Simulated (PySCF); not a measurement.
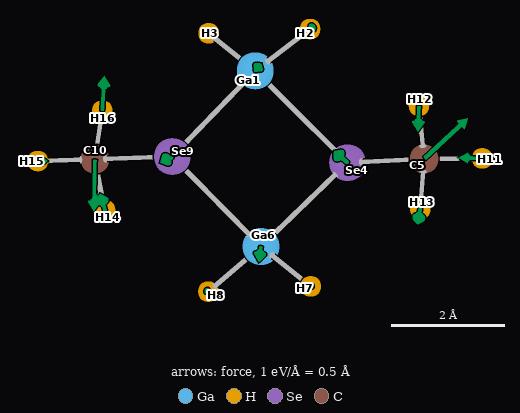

Starting geometry of C2H10Ga2Se2 with the computed forces as green arrows. Style: ball-and-stick. Shown at a tilt.

The start comes from GFN2-xTB. Its atoms were then displaced at random by about 0.03 Å.

Computed with PBE0-D3(BJ)/def2-SVP geometry optimisation, gas phase (PySCF). 

**What follows when this structure is relaxed?**

It isn't relaxed: the largest force vector, on C5, is 2.27 eV/Å. The final displacements follow the starting forces only in part (cosine between the two patterns 0.31). The largest move after the best rigid fit is that of H16, 0.15 Å. By element the largest moves are H 0.15 Å, Se 0.14 Å, Ga 0.13 Å, C 0.08 Å. Among the contacts that change: Se4–Ga6 2.429 → 2.512 Å, Ga1–Se9 2.447 → 2.512 Å, Se4–C5 1.905 → 1.961 Å, Ga1–Se4 2.569 → 2.516 Å. Bond angles that change, for instance: H7–Ga6–H8 121.9° → 128.3°, Se4–Ga6–H8 113.9° → 108.3°, Ga1–Se9–C10 93.7° → 99.3°. The energy falls by 6.70 kcal/mol in 10 geometry steps. The run took 11 min on 1 thread of Intel(R) Xeon(R) Processor @ 2.70GHz, with other jobs on the host.
